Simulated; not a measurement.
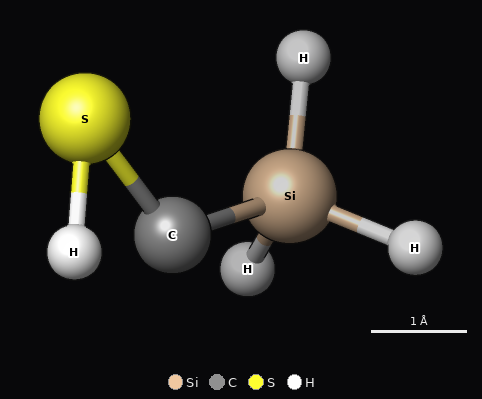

**Figure 1.** The starting structure (ball-and-stick view, seen at a tilt). Bond lengths as drawn: C–S 1.74 Å, C–Si 1.89 Å, H–S 1.44 Å and H–Si 1.50 to 1.51 Å.

# CH4SSi: molecular dynamics (part 1 of 3)

The run: molecular dynamics of CH4SSi. Method and program: RKS PBE/def2-mTZVP.

It belongs to a series of runs on one base structure; here: dynamics from the highest image of the converged band.

The input
```yaml
crystal:
  periodic: [false, false, false]
  atoms:
    - { symbol: Si, position_ang: [-0.847758, 0.280647, -0.350009] }
    - { symbol: C, position_ang: [0.885792, -0.409544, -0.058345] }
    - { symbol: S, position_ang: [1.657732, -0.355921, 1.495974] }
    - { symbol: H, position_ang: [-1.668644, -0.855883, -0.879445] }
    - { symbol: H, position_ang: [-0.71238, 1.313404, -1.427496] }
    - { symbol: H, position_ang: [-1.53375, 0.886015, 0.849112] }
    - { symbol: H, position_ang: [2.280209, -0.926817, 0.32451] }
basis:
  gaussian: { orbitals: def2-mTZVP }
hamiltonian:
  xc: pbe
md:
  timestep: 0.5
  n_steps: 200
  ensemble: nve
  temperature: 100.0
  initial_velocities: maxwell_boltzmann
  seed: 11231
```

Hardware: 2 threads of AMD EPYC (Zen 5), 16 GiB of memory available, shared host.

Command:
```bash
dft run input.yaml --threads 2 --pin off --max-ram 3072MiB --backend cpu --events-out ev --progress --plain --runs-dir out
```

The program's output
```
Engine: dft, x86_64-unknown-linux-gnu
Functional definition: PBE
  parameter kappa = 0.804
  parameter beta = 0.06672455060314922
  exchange = pbe_x(kappa = kappa, mu = beta*pi^2/3)
  correlation = pbe_c(beta = beta)
800 factors; their error is unknown
mean field evaluation 1: about -19789.4174 eV, gradient 6.7e1 eV
mean field evaluation 2: about -19729.5452 eV, gradient 1.3e2 eV
mean field evaluation 4: about -19800.5233 eV, gradient 1.2e1 eV
mean field evaluation 8: about -19800.9122 eV, gradient 9.7e-2 eV
mean field evaluation 16: about -19800.8906 eV, gradient 1.0e-4 eV
mean field -19800.89060984 eV, -727.6693083860 hartree, gradient 1.0e-5 eV, S^2 0.000000; 0 other end points of the search recorded, 0 dependent functions left out
the calculation of the forces begins
reference -19800.89064730 eV, -727.6693097625 hartree; 20, 20 occupied and 55, 55 virtual orbitals, 800 factors
md step     0: t =     0.00 fs  T =   100.0 K  F+E_penalty+E_count = -19800.89060984 eV  E_kin = 0.064630 eV  conserved = -19800.82597984 eV  (29 SCF iters)
these checks for a lower state are left out or cut short: starts, cluster_reference, orbital_swaps, neighbouring_geometries, increment
800 factors; their error is unknown
mean field -19800.88997720 eV, -727.6692851366 hartree, gradient 2.6e-5 eV, S^2 0.000000; 0 other end points of the search recorded, 0 dependent functions left out
the calculation of the forces begins
reference -19800.89001466 eV, -727.6692865133 hartree; 20, 20 occupied and 55, 55 virtual orbitals, 800 factors
md step     1: t =     0.50 fs  T =    99.0 K  F+E_penalty+E_count = -19800.88997720 eV  E_kin = 0.064001 eV  conserved = -19800.82597656 eV  (30 SCF iters)
[... from here on the SCF iterations and repeated set-up lines of each step are left out, up to the last step ...]
md step     2: t =     1.00 fs  T =    96.3 K  F+E_penalty+E_count = -19800.88816642 eV  E_kin = 0.062208 eV  conserved = -19800.82595793 eV  (30 SCF iters)
md step     3: t =     1.50 fs  T =    92.2 K  F+E_penalty+E_count = -19800.88548995 eV  E_kin = 0.059565 eV  conserved = -19800.82592526 eV  (30 SCF iters)
md step     4: t =     2.00 fs  T =    87.6 K  F+E_penalty+E_count = -19800.88247788 eV  E_kin = 0.056595 eV  conserved = -19800.82588265 eV  (31 SCF iters)
md step     5: t =     2.50 fs  T =    83.5 K  F+E_penalty+E_count = -19800.87981556 eV  E_kin = 0.053980 eV  conserved = -19800.82583578 eV  (30 SCF iters)
md step     6: t =     3.00 fs  T =    81.2 K  F+E_penalty+E_count = -19800.87825330 eV  E_kin = 0.052462 eV  conserved = -19800.82579109 eV  (30 SCF iters)
md step     7: t =     3.50 fs  T =    81.6 K  F+E_penalty+E_count = -19800.87850521 eV  E_kin = 0.052751 eV  conserved = -19800.82575429 eV  (30 SCF iters)
md step     8: t =     4.00 fs  T =    85.8 K  F+E_penalty+E_count = -19800.88116236 eV  E_kin = 0.055434 eV  conserved = -19800.82572845 eV  (31 SCF iters)
md step     9: t =     4.50 fs  T =    94.3 K  F+E_penalty+E_count = -19800.88664580 eV  E_kin = 0.060933 eV  conserved = -19800.82571322 eV  (30 SCF iters)
md step    10: t =     5.00 fs  T =   107.6 K  F+E_penalty+E_count = -19800.89521454 eV  E_kin = 0.069510 eV  conserved = -19800.82570460 eV  (30 SCF iters)
md step    11: t =     5.50 fs  T =   125.8 K  F+E_penalty+E_count = -19800.90702942 eV  E_kin = 0.081333 eV  conserved = -19800.82569610 eV  (30 SCF iters)
md step    12: t =     6.00 fs  T =   149.4 K  F+E_penalty+E_count = -19800.92225696 eV  E_kin = 0.096576 eV  conserved = -19800.82568062 eV  (30 SCF iters)
md step    13: t =     6.50 fs  T =   178.8 K  F+E_penalty+E_count = -19800.94118517 eV  E_kin = 0.115533 eV  conserved = -19800.82565243 eV  (30 SCF iters)
md step    14: t =     7.00 fs  T =   214.6 K  F+E_penalty+E_count = -19800.96432026 eV  E_kin = 0.138711 eV  conserved = -19800.82560906 eV  (30 SCF iters)
md step    15: t =     7.50 fs  T =   258.2 K  F+E_penalty+E_count = -19800.99243529 eV  E_kin = 0.166883 eV  conserved = -19800.82555263 eV  (30 SCF iters)
md step    16: t =     8.00 fs  T =   311.1 K  F+E_penalty+E_count = -19801.02655087 eV  E_kin = 0.201060 eV  conserved = -19800.82549054 eV  (30 SCF iters)
md step    17: t =     8.50 fs  T =   375.1 K  F+E_penalty+E_count = -19801.06783696 eV  E_kin = 0.242402 eV  conserved = -19800.82543462 eV  (30 SCF iters)
md step    18: t =     9.00 fs  T =   451.9 K  F+E_penalty+E_count = -19801.11743990 eV  E_kin = 0.292039 eV  conserved = -19800.82540088 eV  (30 SCF iters)
md step    19: t =     9.50 fs  T =   542.8 K  F+E_penalty+E_count = -19801.17624717 eV  E_kin = 0.350841 eV  conserved = -19800.82540659 eV  (31 SCF iters)
md step    20: t =    10.00 fs  T =   648.5 K  F+E_penalty+E_count = -19801.24462248 eV  E_kin = 0.419155 eV  conserved = -19800.82546778 eV  (30 SCF iters)
md step    21: t =    10.50 fs  T =   768.3 K  F+E_penalty+E_count = -19801.32215204 eV  E_kin = 0.496556 eV  conserved = -19800.82559571 eV  (30 SCF iters)
md step    22: t =    11.00 fs  T =   900.0 K  F+E_penalty+E_count = -19801.40745085 eV  E_kin = 0.581656 eV  conserved = -19800.82579467 eV  (30 SCF iters)
md step    23: t =    11.50 fs  T =  1039.8 K  F+E_penalty+E_count = -19801.49807267 eV  E_kin = 0.672013 eV  conserved = -19800.82605991 eV  (30 SCF iters)
md step    24: t =    12.00 fs  T =  1182.4 K  F+E_penalty+E_count = -19801.59056301 eV  E_kin = 0.764187 eV  conserved = -19800.82637597 eV  (30 SCF iters)
md step    25: t =    12.50 fs  T =  1321.3 K  F+E_penalty+E_count = -19801.68068443 eV  E_kin = 0.853969 eV  conserved = -19800.82671586 eV  (30 SCF iters)
md step    26: t =    13.00 fs  T =  1449.4 K  F+E_penalty+E_count = -19801.76382105 eV  E_kin = 0.936778 eV  conserved = -19800.82704320 eV  (30 SCF iters)
md step    27: t =    13.50 fs  T =  1560.0 K  F+E_penalty+E_count = -19801.83551851 eV  E_kin = 1.008199 eV  conserved = -19800.82731961 eV  (30 SCF iters)
md step    28: t =    14.00 fs  T =  1647.1 K  F+E_penalty+E_count = -19801.89204912 eV  E_kin = 1.064536 eV  conserved = -19800.82751287 eV  (30 SCF iters)
md step    29: t =    14.50 fs  T =  1707.1 K  F+E_penalty+E_count = -19801.93087395 eV  E_kin = 1.103268 eV  conserved = -19800.82760557 eV  (27 SCF iters)
md step    30: t =    15.00 fs  T =  1738.0 K  F+E_penalty+E_count = -19801.95088924 eV  E_kin = 1.123292 eV  conserved = -19800.82759759 eV  (29 SCF iters)
md step    31: t =    15.50 fs  T =  1740.5 K  F+E_penalty+E_count = -19801.95241979 eV  E_kin = 1.124917 eV  conserved = -19800.82750270 eV  (30 SCF iters)
md step    32: t =    16.00 fs  T =  1717.0 K  F+E_penalty+E_count = -19801.93700896 eV  E_kin = 1.109665 eV  conserved = -19800.82734366 eV  (30 SCF iters)
md step    33: t =    16.50 fs  T =  1671.0 K  F+E_penalty+E_count = -19801.90709031 eV  E_kin = 1.079945 eV  conserved = -19800.82714489 eV  (30 SCF iters)
md step    34: t =    17.00 fs  T =  1607.2 K  F+E_penalty+E_count = -19801.86563397 eV  E_kin = 1.038705 eV  conserved = -19800.82692886 eV  (29 SCF iters)
md step    35: t =    17.50 fs  T =  1530.4 K  F+E_penalty+E_count = -19801.81582340 eV  E_kin = 0.989109 eV  conserved = -19800.82671406 eV  (29 SCF iters)
md step    36: t =    18.00 fs  T =  1445.6 K  F+E_penalty+E_count = -19801.76078962 eV  E_kin = 0.934275 eV  conserved = -19800.82651508 eV  (30 SCF iters)
md step    37: t =    18.50 fs  T =  1357.0 K  F+E_penalty+E_count = -19801.70340287 eV  E_kin = 0.877060 eV  conserved = -19800.82634335 eV  (29 SCF iters)
md step    38: t =    19.00 fs  T =  1268.6 K  F+E_penalty+E_count = -19801.64611075 eV  E_kin = 0.819904 eV  conserved = -19800.82620721 eV  (29 SCF iters)
md step    39: t =    19.50 fs  T =  1183.2 K  F+E_penalty+E_count = -19801.59081863 eV  E_kin = 0.764707 eV  conserved = -19800.82611191 eV  (29 SCF iters)
md step    40: t =    20.00 fs  T =  1102.8 K  F+E_penalty+E_count = -19801.53881606 eV  E_kin = 0.712757 eV  conserved = -19800.82605913 eV  (30 SCF iters)
md step    41: t =    20.50 fs  T =  1028.5 K  F+E_penalty+E_count = -19801.49075792 eV  E_kin = 0.664712 eV  conserved = -19800.82604596 eV  (30 SCF iters)
md step    42: t =    21.00 fs  T =   960.3 K  F+E_penalty+E_count = -19801.44671180 eV  E_kin = 0.620646 eV  conserved = -19800.82606564 eV  (30 SCF iters)
md step    43: t =    21.50 fs  T =   897.7 K  F+E_penalty+E_count = -19801.40626751 eV  E_kin = 0.580160 eV  conserved = -19800.82610746 eV  (30 SCF iters)
md step    44: t =    22.00 fs  T =   839.5 K  F+E_penalty+E_count = -19801.36869837 eV  E_kin = 0.542539 eV  conserved = -19800.82615976 eV  (29 SCF iters)
md step    45: t =    22.50 fs  T =   784.4 K  F+E_penalty+E_count = -19801.33314477 eV  E_kin = 0.506934 eV  conserved = -19800.82621095 eV  (30 SCF iters)
md step    46: t =    23.00 fs  T =   731.2 K  F+E_penalty+E_count = -19801.29879507 eV  E_kin = 0.472544 eV  conserved = -19800.82625100 eV  (30 SCF iters)
md step    47: t =    23.50 fs  T =   678.9 K  F+E_penalty+E_count = -19801.26504035 eV  E_kin = 0.438768 eV  conserved = -19800.82627275 eV  (30 SCF iters)
md step    48: t =    24.00 fs  T =   627.1 K  F+E_penalty+E_count = -19801.23158797 eV  E_kin = 0.405316 eV  conserved = -19800.82627168 eV  (30 SCF iters)
md step    49: t =    24.50 fs  T =   576.0 K  F+E_penalty+E_count = -19801.19853176 eV  E_kin = 0.372286 eV  conserved = -19800.82624586 eV  (29 SCF iters)
md step    50: t =    25.00 fs  T =   526.4 K  F+E_penalty+E_count = -19801.16638125 eV  E_kin = 0.340186 eV  conserved = -19800.82619549 eV  (30 SCF iters)
md step    51: t =    25.50 fs  T =   479.6 K  F+E_penalty+E_count = -19801.13605661 eV  E_kin = 0.309934 eV  conserved = -19800.82612236 eV  (30 SCF iters)
md step    52: t =    26.00 fs  T =   437.6 K  F+E_penalty+E_count = -19801.10885602 eV  E_kin = 0.282826 eV  conserved = -19800.82603002 eV  (30 SCF iters)
md step    53: t =    26.50 fs  T =   403.0 K  F+E_penalty+E_count = -19801.08639894 eV  E_kin = 0.260476 eV  conserved = -19800.82592295 eV  (30 SCF iters)
md step    54: t =    27.00 fs  T =   378.7 K  F+E_penalty+E_count = -19801.07055066 eV  E_kin = 0.244744 eV  conserved = -19800.82580650 eV  (29 SCF iters)
md step    55: t =    27.50 fs  T =   367.7 K  F+E_penalty+E_count = -19801.06333079 eV  E_kin = 0.237644 eV  conserved = -19800.82568714 eV  (29 SCF iters)
md step    56: t =    28.00 fs  T =   373.3 K  F+E_penalty+E_count = -19801.06680592 eV  E_kin = 0.241235 eV  conserved = -19800.82557132 eV  (30 SCF iters)
md step    57: t =    28.50 fs  T =   398.4 K  F+E_penalty+E_count = -19801.08296808 eV  E_kin = 0.257500 eV  conserved = -19800.82546819 eV  (30 SCF iters)
md step    58: t =    29.00 fs  T =   445.9 K  F+E_penalty+E_count = -19801.11357858 eV  E_kin = 0.288189 eV  conserved = -19800.82538999 eV  (29 SCF iters)
md step    59: t =    29.50 fs  T =   517.7 K  F+E_penalty+E_count = -19801.15995624 eV  E_kin = 0.334600 eV  conserved = -19800.82535604 eV  (29 SCF iters)
md step    60: t =    30.00 fs  T =   614.7 K  F+E_penalty+E_count = -19801.22267395 eV  E_kin = 0.397282 eV  conserved = -19800.82539213 eV  (29 SCF iters)
md step    61: t =    30.50 fs  T =   735.9 K  F+E_penalty+E_count = -19801.30116859 eV  E_kin = 0.475641 eV  conserved = -19800.82552738 eV  (28 SCF iters)
md step    62: t =    31.00 fs  T =   878.2 K  F+E_penalty+E_count = -19801.39333248 eV  E_kin = 0.567550 eV  conserved = -19800.82578295 eV  (27 SCF iters)
md step    63: t =    31.50 fs  T =  1035.3 K  F+E_penalty+E_count = -19801.49524771 eV  E_kin = 0.669090 eV  conserved = -19800.82615741 eV  (27 SCF iters)
md step    64: t =    32.00 fs  T =  1198.6 K  F+E_penalty+E_count = -19801.60126192 eV  E_kin = 0.774645 eV  conserved = -19800.82661725 eV  (27 SCF iters)
md step    65: t =    32.50 fs  T =  1357.6 K  F+E_penalty+E_count = -19801.70452628 eV  E_kin = 0.877426 eV  conserved = -19800.82709997 eV  (28 SCF iters)
md step    66: t =    33.00 fs  T =  1501.5 K  F+E_penalty+E_count = -19801.79793321 eV  E_kin = 0.970402 eV  conserved = -19800.82753104 eV  (28 SCF iters)
md step    67: t =    33.50 fs  T =  1620.5 K  F+E_penalty+E_count = -19801.87520224 eV  E_kin = 1.047355 eV  conserved = -19800.82784735 eV  (27 SCF iters)
md step    68: t =    34.00 fs  T =  1707.8 K  F+E_penalty+E_count = -19801.93178691 eV  E_kin = 1.103773 eV  conserved = -19800.82801438 eV  (27 SCF iters)
md step    69: t =    34.50 fs  T =  1759.8 K  F+E_penalty+E_count = -19801.96535993 eV  E_kin = 1.137329 eV  conserved = -19800.82803134 eV  (28 SCF iters)
md step    70: t =    35.00 fs  T =  1776.1 K  F+E_penalty+E_count = -19801.97581261 eV  E_kin = 1.147889 eV  conserved = -19800.82792372 eV  (28 SCF iters)
md step    71: t =    35.50 fs  T =  1759.5 K  F+E_penalty+E_count = -19801.96487771 eV  E_kin = 1.137148 eV  conserved = -19800.82772973 eV  (28 SCF iters)
md step    72: t =    36.00 fs  T =  1714.5 K  F+E_penalty+E_count = -19801.93556701 eV  E_kin = 1.108079 eV  conserved = -19800.82748815 eV  (29 SCF iters)
md step    73: t =    36.50 fs  T =  1646.9 K  F+E_penalty+E_count = -19801.89160331 eV  E_kin = 1.064374 eV  conserved = -19800.82722922 eV  (29 SCF iters)
md step    74: t =    37.00 fs  T =  1562.7 K  F+E_penalty+E_count = -19801.83697118 eV  E_kin = 1.009999 eV  conserved = -19800.82697240 eV  (28 SCF iters)
md step    75: t =    37.50 fs  T =  1468.2 K  F+E_penalty+E_count = -19801.77563067 eV  E_kin = 0.948904 eV  conserved = -19800.82672644 eV  (29 SCF iters)
md step    76: t =    38.00 fs  T =  1369.2 K  F+E_penalty+E_count = -19801.71138439 eV  E_kin = 0.884892 eV  conserved = -19800.82649286 eV  (29 SCF iters)
md step    77: t =    38.50 fs  T =  1271.2 K  F+E_penalty+E_count = -19801.64784700 eV  E_kin = 0.821576 eV  conserved = -19800.82627076 eV  (29 SCF iters)
md step    78: t =    39.00 fs  T =  1179.6 K  F+E_penalty+E_count = -19801.58845149 eV  E_kin = 0.762391 eV  conserved = -19800.82606037 eV  (29 SCF iters)
md step    79: t =    39.50 fs  T =  1099.4 K  F+E_penalty+E_count = -19801.53643042 eV  E_kin = 0.710562 eV  conserved = -19800.82586875 eV  (29 SCF iters)
md step    80: t =    40.00 fs  T =  1035.1 K  F+E_penalty+E_count = -19801.49470429 eV  E_kin = 0.668992 eV  conserved = -19800.82571219 eV  (29 SCF iters)
md step    81: t =    40.50 fs  T =   990.3 K  F+E_penalty+E_count = -19801.46562629 eV  E_kin = 0.640005 eV  conserved = -19800.82562108 eV  (30 SCF iters)
md step    82: t =    41.00 fs  T =   966.9 K  F+E_penalty+E_count = -19801.45053198 eV  E_kin = 0.624891 eV  conserved = -19800.82564107 eV  (29 SCF iters)
md step    83: t =    41.50 fs  T =   964.3 K  F+E_penalty+E_count = -19801.44908157 eV  E_kin = 0.623251 eV  conserved = -19800.82583008 eV  (29 SCF iters)
md step    84: t =    42.00 fs  T =   978.2 K  F+E_penalty+E_count = -19801.45845036 eV  E_kin = 0.632203 eV  conserved = -19800.82624746 eV  (29 SCF iters)
md step    85: t =    42.50 fs  T =   998.9 K  F+E_penalty+E_count = -19801.47254341 eV  E_kin = 0.645612 eV  conserved = -19800.82693163 eV  (30 SCF iters)
md step    86: t =    43.00 fs  T =  1011.5 K  F+E_penalty+E_count = -19801.48158454 eV  E_kin = 0.653723 eV  conserved = -19800.82786202 eV  (29 SCF iters)
md step    87: t =    43.50 fs  T =   996.1 K  F+E_penalty+E_count = -19801.47267787 eV  E_kin = 0.643779 eV  conserved = -19800.82889901 eV  (29 SCF iters)
md step    88: t =    44.00 fs  T =   932.3 K  F+E_penalty+E_count = -19801.43224230 eV  E_kin = 0.602531 eV  conserved = -19800.82971179 eV  (29 SCF iters)
md step    89: t =    44.50 fs  T =   806.9 K  F+E_penalty+E_count = -19801.35127188 eV  E_kin = 0.521506 eV  conserved = -19800.82976544 eV  (30 SCF iters)
md step    90: t =    45.00 fs  T =   626.2 K  F+E_penalty+E_count = -19801.23326319 eV  E_kin = 0.404733 eV  conserved = -19800.82853010 eV  (29 SCF iters)
md step    91: t =    45.50 fs  T =   425.8 K  F+E_penalty+E_count = -19801.10125012 eV  E_kin = 0.275217 eV  conserved = -19800.82603300 eV  (30 SCF iters)
md step    92: t =    46.00 fs  T =   266.9 K  F+E_penalty+E_count = -19800.99590898 eV  E_kin = 0.172526 eV  conserved = -19800.82338298 eV  (30 SCF iters)
md step    93: t =    46.50 fs  T =   210.2 K  F+E_penalty+E_count = -19800.95821191 eV  E_kin = 0.135884 eV  conserved = -19800.82232746 eV  (29 SCF iters)
md step    94: t =    47.00 fs  T =   279.1 K  F+E_penalty+E_count = -19801.00408842 eV  E_kin = 0.180390 eV  conserved = -19800.82369795 eV  (30 SCF iters)
md step    95: t =    47.50 fs  T =   442.9 K  F+E_penalty+E_count = -19801.11275482 eV  E_kin = 0.286248 eV  conserved = -19800.82650668 eV  (30 SCF iters)
md step    96: t =    48.00 fs  T =   637.1 K  F+E_penalty+E_count = -19801.24073731 eV  E_kin = 0.411754 eV  conserved = -19800.82898367 eV  (29 SCF iters)
md step    97: t =    48.50 fs  T =   800.8 K  F+E_penalty+E_count = -19801.34764381 eV  E_kin = 0.517543 eV  conserved = -19800.83010113 eV  (30 SCF iters)
md step    98: t =    49.00 fs  T =   901.2 K  F+E_penalty+E_count = -19801.41234761 eV  E_kin = 0.582432 eV  conserved = -19800.82991532 eV  (30 SCF iters)
md step    99: t =    49.50 fs  T =   935.4 K  F+E_penalty+E_count = -19801.43356906 eV  E_kin = 0.604571 eV  conserved = -19800.82899817 eV  (30 SCF iters)
md step   100: t =    50.00 fs  T =   919.5 K  F+E_penalty+E_count = -19801.42213452 eV  E_kin = 0.594243 eV  conserved = -19800.82789151 eV  (29 SCF iters)
md step   101: t =    50.50 fs  T =   875.7 K  F+E_penalty+E_count = -19801.39290807 eV  E_kin = 0.565993 eV  conserved = -19800.82691539 eV  (30 SCF iters)
md step   102: t =    51.00 fs  T =   825.4 K  F+E_penalty+E_count = -19801.35968005 eV  E_kin = 0.533488 eV  conserved = -19800.82619243 eV  (30 SCF iters)
md step   103: t =    51.50 fs  T =   784.8 K  F+E_penalty+E_count = -19801.33297018 eV  E_kin = 0.507240 eV  conserved = -19800.82572971 eV  (29 SCF iters)
md step   104: t =    52.00 fs  T =   764.6 K  F+E_penalty+E_count = -19801.31965047 eV  E_kin = 0.494166 eV  conserved = -19800.82548461 eV  (29 SCF iters)
md step   105: t =    52.50 fs  T =   770.6 K  F+E_penalty+E_count = -19801.32341211 eV  E_kin = 0.498009 eV  conserved = -19800.82540279 eV  (29 SCF iters)
md step   106: t =    53.00 fs  T =   804.7 K  F+E_penalty+E_count = -19801.34548613 eV  E_kin = 0.520051 eV  conserved = -19800.82543562 eV  (29 SCF iters)
md step   107: t =    53.50 fs  T =   866.1 K  F+E_penalty+E_count = -19801.38533303 eV  E_kin = 0.559788 eV  conserved = -19800.82554524 eV  (30 SCF iters)
```

Cost: the PBE/def2-mTZVP dynamics run behind this (7 atoms in its input) needed 64 s (wall time) on 2 threads of AMD EPYC 9R45 (Zen 5). The machine was shared with other jobs. The program was a development build.
